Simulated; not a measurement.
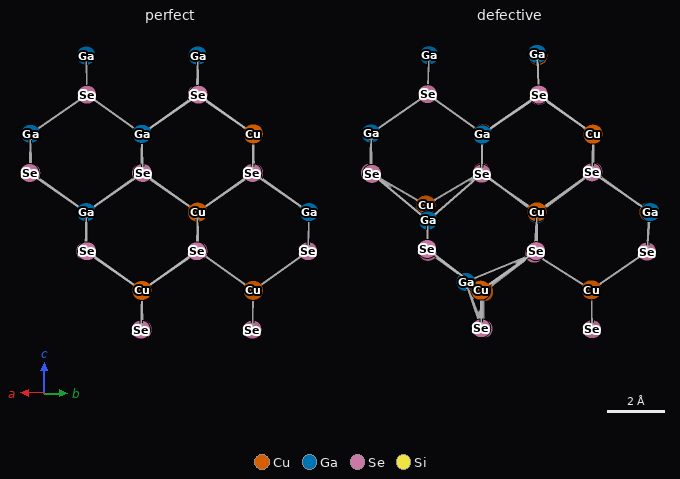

Left: perfect GaCuSe₂. Right: the same region with a pair of point defects, after relaxing the atoms in a supercell of 64 sites. A ball-and-stick model of the atoms within 6.0 Å of one point, seen along [110].

The calculation used an electronic-structure code, DFT, PBEsol, PAW, plane waves. Set-up: plane-wave cutoff 420 eV; k-point mesh 1 × 1 × 1; mesh shifted by (0.25, 0.25, 0.25); collinear spin. Fermi-Dirac smearing of 0.01 eV. The axes drawn are those of the host's conventional cell.

### Which defect is it?

A gallium atom is replaced by silicon and a selenium atom is taken out (a vacancy), the two sites 7.2 Å apart.

The charge state of the cell is 0.

### How does the lattice respond?

In the host the Ga atom has 4 Se at 2.43 Å; the Si atom ends with 4 Se at 2.34 to 2.35 Å. Around the empty Se site the host had 2 Cu at 2.38 Å, 2 Ga at 2.43 Å; after relaxation the nearest atoms are 2 Ga at 1.79 to 1.86 Å. Of the host's atoms, a gallium atom moves furthest from its site, by 0.65 Å. The cell's net moment is 1.00 μB.

Cost: the PBEsol relaxation behind this (63 atoms in its input) took 14 s of wall time on one NVIDIA GB200 GPU, with 8 threads of Arm Neoverse V2. The machine was shared, so the time is rough. The program was a development build.
